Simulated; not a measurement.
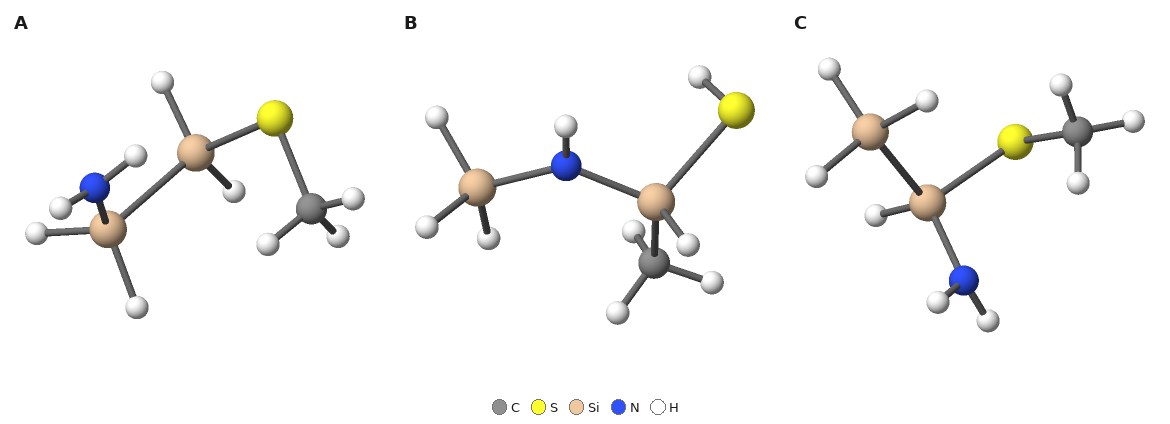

Source: calculation with the program.

Question: Which panel belongs to which SMILES?
(1) CS[Si@@H](N)[SiH3]
(2) CS[SiH2][SiH2]N
(3) C[Si@@H](S)N[SiH3]

Answer: A is (2), B is (3), C is (1).

Cost: 3 timed runs behind this took 25 to 92 s of wall time each, on 2 threads of AMD EPYC 7R13, plus one NVIDIA H100 GPU for one of the runs. Shared hosts and GPUs; development build.
